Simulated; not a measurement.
# YbTlO2: a trial structure relaxed

Where does this trial cell of YbTlO2 go when cell and atoms are let free?

Program: an electronic-structure code. Level of theory: DFT PBE, scalar-relativistic, plane waves, PAW. These are calculated values, not measurements.

### 1 The starting structure

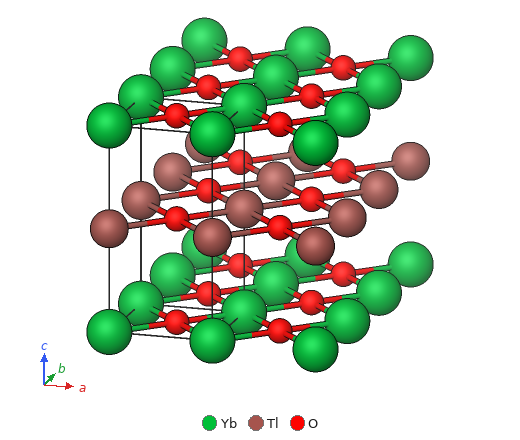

The starting structure, seen slightly off an axis (ytterbium green, thallium brown, oxygen red). 2×3×1 cells are drawn. Atoms on the faces are drawn again on the opposite ones.

Coordinates:

```cif
data_structure
_symmetry_space_group_name_H-M 'P4/mmm'
_symmetry_Int_Tables_number 123
_cell_length_a 3.3103
_cell_length_b 3.3103
_cell_length_c 6.5865
_cell_angle_alpha 90.000
_cell_angle_beta 90.000
_cell_angle_gamma 90.000
_cell_volume 72.17
loop_
_atom_site_label
_atom_site_type_symbol
_atom_site_symmetry_multiplicity
_atom_site_Wyckoff_symbol
_atom_site_fract_x
_atom_site_fract_y
_atom_site_fract_z
_atom_site_occupancy
Yb1 Yb 1 a 0.00000 0.00000 0.00000 1
Tl1 Tl 1 b 0.00000 0.00000 0.50000 1
O1 O 1 c 0.50000 0.50000 0.00000 1
O2 O 1 d 0.50000 0.50000 0.50000 1
```

A structure generator made this guess: random cell by space group and Wyckoff sites (P4/mmm, No. 123). Lengths come from tabulated atomic sizes and are only a guess.

### 2 Probe: one point on a coarse mesh

File input.yaml:

```yaml
crystal:
  lattice:
    - [3.31027879, 0.0, 0.0]
    - [0.0, 3.31027879, 0.0]
    - [0.0, 0.0, 6.58653123]
  atoms:
    - { symbol: Yb, position: [0.0, 0.0, 0.0], spin: 1.0 }
    - { symbol: Tl, position: [0.0, 0.0, 0.5] }
    - { symbol: O, position: [0.5, 0.5, 0.0] }
    - { symbol: O, position: [0.5, 0.5, 0.5] }
basis:
  ecutwfc: 420
kpoints:
  mp_grid: { grid: [6, 6, 4] }
hamiltonian:
  xc: pbe
scf:
  occupations: { method: gaussian, width: 0.1 }
  lower_state_search: "off"
output:
  forces: true
  stress: true
  eigenvalues: true
  populations: true
magnetization:
  spin_polarized: true
```

Started as:

```bash
dft run input.yaml --threads 1 --pin off --max-ram 2048MiB --backend cpu --events-out ev --progress --plain --runs-dir out
```

The log of the run, shortened:

```text
Warning: RAYON_NUM_THREADS=1 ignored (pool sized by the plan → 1); use --threads N
Yb: projections on atomic orbitals take those of the free atom [Kr 4d10] 4f14 5s2 5p6 5d0 6s2, of charge +0.00 (hamiltonian.pseudopotentials.projection_atoms); the dataset's partial waves leave at most 1.5e-4 of an orbital's norm unspanned inside its sphere
[...]
Pseudopotentials: kind: paw
Pseudopotential: Yb, paw, valence charge 24, recommended cutoff 420 eV (normal), Yb.paw
Pseudopotential: Tl, paw, valence charge 13, recommended cutoff 420 eV (normal), Tl.paw
Pseudopotential: O, paw, valence charge 6, recommended cutoff 420 eV (normal), O.paw
Functional definition: PBE
[...]
Crystal: 4 atoms, lattice volume = 72.175 Å³
[...]
Fermi energy:    10.732402 eV
[...]
--- Forces (eV/Å), atoms counted from 1 ---
  atom   1  Yb    -0.00000000     0.00000000     0.00000000
  atom   2  Tl     0.00000000     0.00000000     0.00000000
  atom   3  O     -0.00000000    -0.00000000    -0.00000000
  atom   4  O      0.00000000    -0.00000000     0.00000000
[...]
--- Stress (GPa, compression-positive) ---
        2.469835       0.000000      -0.000000
        0.000000       2.469835      -0.000000
       -0.000000      -0.000000       6.490057
  P = ⅓ Tr σ = 3.8099 GPa (38.099 kbar)
--- Band table (eV; the first three rows and the last of 60) ---
[...]
--- Löwdin populations: 4 sites ---
  site symbol       q [e]    m [muB]
     0     Yb     23.4141     0.2596
     1     Tl     12.2884    -0.0161
     2      O      6.5834     0.0277
     3      O      6.6068    -0.0202
  spilling = 0.002190 (of n_electrons = 49.000000)
```

Run time: 50 s. Hardware: 1 thread of Arm Neoverse N1, shared host; peak memory 0.41 GiB.

Site by site:

| atom | moment in the atom's sphere (μB) | Löwdin electrons |
| --- | --- | --- |
| Yb1 | 0.29 | 23.41 |
| Tl2 | 0.00 | 12.29 |
| O3 | 0.02 | 6.58 |
| O4 | -0.02 | 6.61 |

From the probe: pressure 3.8 GPa, largest force 0.00 eV/Å, gap on this mesh none (metal). A cheap, loose relaxation comes first.

(Continued in part 2 of 3.)
